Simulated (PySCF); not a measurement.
## Electronic structure of C7H8ClN in real space

| atom | x (Å) | y (Å) | z (Å) |
| --- | --- | --- | --- |
| N | 3.3184 | -0.7416 | -0.0786 |
| C | 2.2752 | -0.3570 | 0.2428 |
| C | 0.9573 | 0.0690 | 0.6886 |
| C | -0.1502 | -0.9790 | 0.4467 |
| C | -1.4129 | -0.1370 | 0.7208 |
| C | -0.9689 | 0.5937 | -0.5663 |
| C | -0.4623 | -0.7820 | -1.0516 |
| C | 0.3165 | 1.2681 | -0.0962 |
| Cl | 1.3006 | 1.8895 | -1.4446 |
| H | 1.0404 | 0.3181 | 1.7590 |
| H | 0.0158 | -1.9674 | 0.8944 |
| H | -2.3376 | -0.7112 | 0.5720 |
| H | -1.4708 | 0.4355 | 1.6611 |
| H | -1.6472 | 1.2214 | -1.1580 |
| H | 0.3690 | -0.8038 | -1.7723 |
| H | -1.2823 | -1.4295 | -1.3912 |
| H | 0.1321 | 2.1253 | 0.5635 |

Geometry: PBE0-D3(BJ)/def2-SVP.

Computed with PySCF 2.14.0, PBE0/pcSseg-1, SCF density, in a chloroform solvent model, non-relativistic.

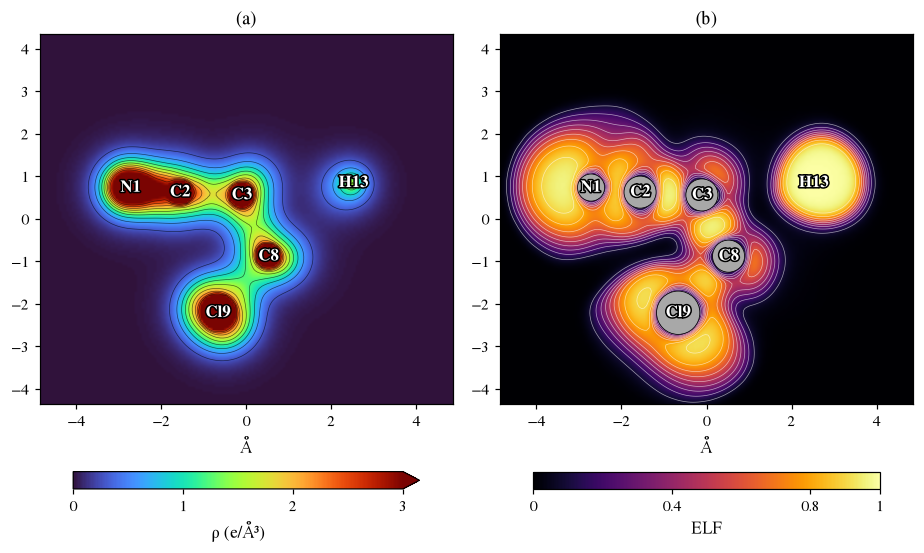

Figure 1. (a) total electron density; (b) ELF on the plane of atoms C2, C3 and C8. Grey discs cover the atomic cores in the ELF map.

### Describe what can be read from this map.

The plane passes through N, C, Cl and H nuclei. C–N (1.16 Å): ρ at the midpoint is about 3.5 e/Å³; the ELF peaks at about 0.85 between the atoms (a short, multiple covalent bond). C–C (1.46 Å): the density is about 1.8 e/Å³ at the midpoint; the ELF peaks at about 0.95 between the atoms, as expected for a covalent bond. C–Cl (1.78 Å): ρ is about 1.3 e/Å³ halfway; the ELF peaks at about 0.90 between the atoms, as expected for a covalent bond. C–C (1.57 Å): ρ is about 1.5 e/Å³ halfway; the ELF peaks at about 0.95 between the atoms, as expected for a shared electron pair. The ELF also peaks beside Cl9 and N1, away from the bonds: lone-pair regions.

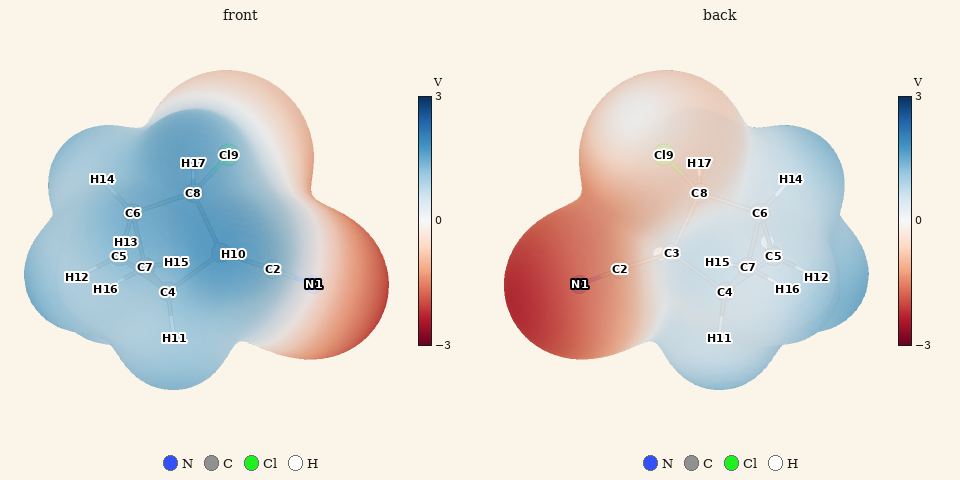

Figure 2. The molecular electrostatic potential painted on the density surface at 0.002 e/bohr³, seen from the front and from behind; the colour scale runs from red (negative) to blue (positive).

### Describe the electrostatic potential map.

The most negative region (about −2.3 V) lies over N1, the most positive (about +1.7 V) over C3, C8 and H10. N1 is a likely acceptor of a hydrogen bond.

The PBE0/pcSseg-1 NMR shielding run behind this (17 atoms in its input) took 2.3 min of wall time on one thread of Intel Xeon at 2.5 GHz, with a peak memory of 1.1 GiB. The host was shared, so the time is rough.
